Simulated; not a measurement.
# The potential across Ag(221)

A slab of Ag(221) between vacuum on both sides (PBEsol, 20 × 8 k-points in the plane). The curve is the electrostatic potential energy of an electron, averaged over planes parallel to the surface; zero is the Fermi level.

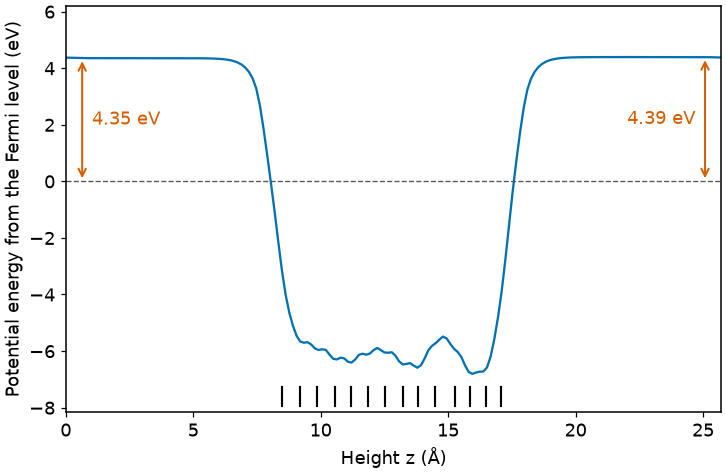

Away from the slab the potential is flat, and its height above the Fermi level is the work function: 4.39 eV on the upper face and 4.35 eV on the lower one. The difference of 0.04 eV is the step that the slab's dipole makes between its two sides. The ticks at the foot mark the 14 atomic layers, 8.6 Å from the first to the last. Near the lower face the layers keep the bulk's spacing, near the upper one they are relaxed. Near the atoms the curve depends on how their cores are smoothed; only its flat parts count here.

Unless a measurement is named, the values are calculated.

Cost of the run (SCF and DOS, PBEsol, Ag, 14 atoms, k-mesh 20×8×1, cutoff 420 eV): 4.7 min of wall time on 8 threads of Arm Neoverse N1, shared host.
